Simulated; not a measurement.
# Zn2C (model cell, started as antifluorite): heat capacity C_V against temperature, fitted and tested on a withheld row

System: Zn2C (model cell, started as antifluorite), 1 C and 2 Zn in the cell, space group Fm-3m. Cell as run: a = 3.628, b = 3.628, c = 3.628 Å, angles 60.0, 60.0, 60.0°, 3 atoms. From the study “Zn2C (model cell, started as antifluorite): from the cell to its phonons”.

Method: DFT PBEsol, scalar-relativistic, plane waves, PAW. Settings shared by all rows: cutoff 420 eV, 12×12×12 k-mesh, 4×4×4 q-mesh, Methfessel-Paxton occupations, smearing width 0.15 eV. The program's warnings: phonon interpolation lacks dipole term, phonon interpolation lacks quadrupole term and unresolved pair at count. The starting cell was built on a prototype and not taken from a measurement, so the phase need not exist. These are harmonic frequencies at zero temperature: anharmonic shifts, linewidths and thermal expansion are left out.

Harmonic thermodynamic functions per atom, from the density of states. Interpolated from a 4×4×4 q mesh.

Computed values, one withheld:

```tsv
temperature (K)	heat capacity C_V (J/mol-atom/K)
0	0.00
50	5.26
100	11.92
200	18.94
300	21.75
400	23.02
500	?
600	24.04
700	24.27
800	24.42
900	24.53
1000	24.61
```

What heat capacity C_V should the row at temperature = 500 K hold? Fit a suitable law to the other rows.

**Law.** At high temperature the harmonic heat capacity approaches 3R as C_V = 3R (1 − Θ²/20T² + b/T⁴), a parabola in 1/T², with Θ the second-moment Debye temperature. Only rows above 0.85 × 3R are used. In symbols, C_V = c0 + c1 w + c2 w², w = 10⁴/T², with heat capacity C_V in J/mol-atom/K.

**Fit.** Least squares on 7 rows gives c0 = 24.9332, c1 = -33.2358 and c2 = 41.3349.

```tsv
temperature (K)	w	computed	fit	computed − fit
300	0.11111	21.75	21.751	-0.001
400	0.0625	23.02	23.017	0.003
600	0.027778	24.04	24.042	-0.002
700	0.020408	24.27	24.272	-0.002
800	0.015625	24.42	24.424	-0.004
900	0.012346	24.53	24.529	0.001
1000	0.01	24.61	24.605	0.005
```

The intercept, 24.93, stands against 3R = 24.94 J/(mol K). From the linear term, Θ = √(−20 × 10⁴ c1 / c0) = 516 K.

**Prediction.** At temperature = 500 K, w = 0.04, so the law predicts 23.670 J/mol-atom/K. The computed value is 23.67 J/mol-atom/K, within one unit of its last digit of the prediction. The row lies between fitted rows, so this is an interpolation. The miss is of the size of the rounding of the printed values.

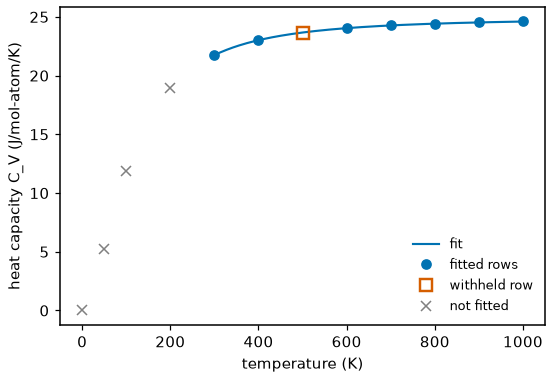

The rows, the fitted law and the withheld row.

Cost of the run (DFPT phonons, PBEsol, Zn2C, 3 atoms, k-mesh 12×12×12, cutoff 420 eV, q-mesh 4×4×4): 2.3 min of wall time on 4 threads of AMD EPYC 9R45 (Zen 5), shared host.

[Logs are printed without paths, hosts, clocks, repeated set-up lines and the standing remarks that a program may print on its own settings, such as how far it seeks lower states.]

[Hosts, paths, dates, database ids (printed as entryN), source tags and the programs' standing remarks are cut or masked in the printed files.]
